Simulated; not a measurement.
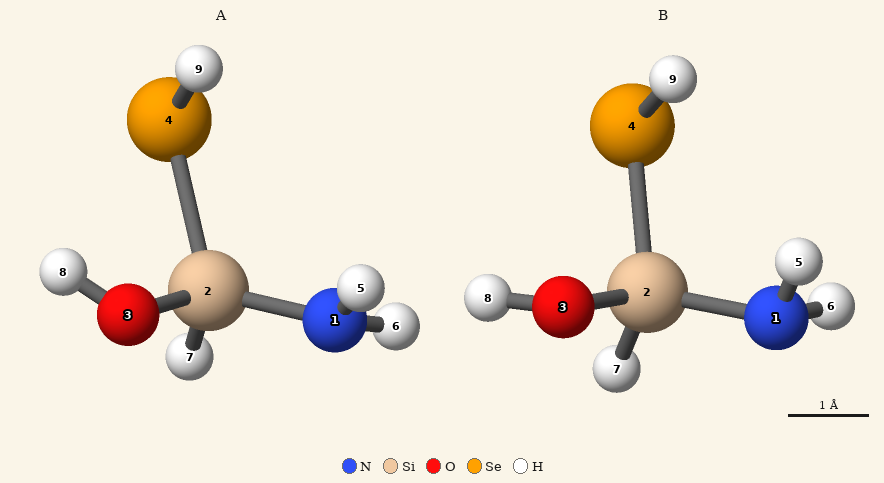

Two geometries of SiNH$_{5}$SeO, drawn at one scale. One is the start of a relaxation, the other its converged end. Style: ball-and-stick. Shown face on.

Method: RKS PBE/def2-SVP. Set-up: no spin polarisation; force threshold 0.015 eV/Å; at most 40 steps.

Q: Which geometry has the lower energy?

A: Structure A is the relaxed one. The run was meant to prepare an end point of a later path (torsion) calculation, from a guessed geometry; whether the relaxed structure still is that end point isn't judged here. H8 moves most after the best rigid fit: 0.47 Å. Largest moves by element: H 0.47 Å, Se 0.28 Å, O 0.13 Å, Si 0.06 Å, N 0.05 Å. Near-neighbour distances that change, for instance: Si2–Se4 2.228 → 2.333 Å, Se4–H9 1.583 → 1.487 Å, N1–H6 1.105 → 1.023 Å, O3–H8 1.011 → 0.974 Å. Among the angles between lasting bonds that change: Si2–N1–H6 107.3° → 119.0°, Si2–N1–H5 110.2° → 119.6°, N1–Si2–Se4 111.2° → 120.1°. Among other motions, groups turn about Si2–O3 by about 35°. After 9 accepted moves (11 points after the start) the energy has fallen by 11.1 kcal/mol. Largest force component: 2.1 eV/Å at the start, 0.0027 eV/Å at the end. The line search rejected the trial steps at points 7, 9 of the run, counted from 0.

Run time: the PBE/def2-SVP relaxation behind this (9 atoms in its input) needed 29 s (wall time) on 2 threads of Intel Xeon Platinum 8488C (Sapphire Rapids), with a peak memory of 0.19 GiB. The command was `dft run input.yaml --threads 2 --pin off --max-ram 3072MiB --backend cpu --events-out ev --progress --plain --runs-dir out`. The host was shared, so the time is rough. The program was a development build.
